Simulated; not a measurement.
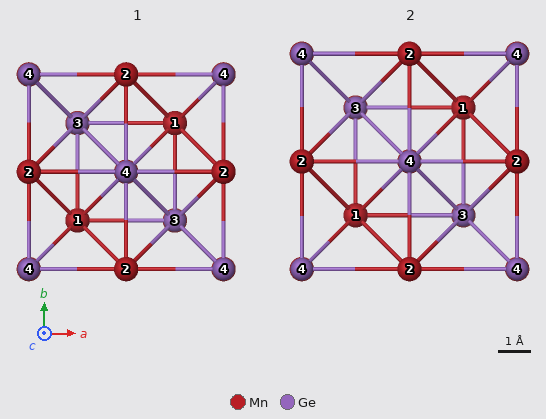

Two geometries of solid MnGe (a generated structure, set up in Fd-3m) (coarse preliminary run), drawn at one scale. One is the start of a relaxation, the other its converged end. The picture is a ball-and-stick view of the conventional cell (4 times the calculation's cell), seen along the c axis. Lengths and directions refer to the drawn axes.

Theory: DFT PBE, scalar-relativistic, plane waves, PAW. Set-up: plane-wave cutoff 420 eV; k-point mesh 4 × 4 × 4; occupations gaussian; smearing width 0.1 eV; collinear spin; cell and atoms relaxed; force threshold 0.04 eV/Å; at most 70 steps.

Which geometry has the lower energy?

Answer. Structure 1 is the relaxed one. The energy falls by 209 meV per atom in 3 accepted moves (5 points after the start). All forces vanish by symmetry, so only the cell relaxes. Pressure: −9.64 GPa at the start and −0.20 GPa at the end. The line search rejected the trial step at point 3 of the run. At 1 point the geometry stayed and the basis and grid were re-selected for the new cell (energy shift of 1.3 meV per atom at most each time). No atom moves by more than 0.005 Å relative to the cell. The volume changes by −26.1 %, with a = b = c 6.741 → 6.094 Å (−9.6 %). Among the contacts that change: Mn1–Ge3 3.371 → 3.047 Å, Mn1–Ge4 2.919 → 2.639 Å, Mn1–Mn2 2.919 → 2.639 Å, Ge3–Ge4 2.919 → 2.639 Å. The space group stays Fd-3m (No. 227). Cost: 22 s on 1 thread of Intel(R) Xeon(R) Processor @ 2.70GHz, with other jobs on the host, peak memory 0.4 GiB.
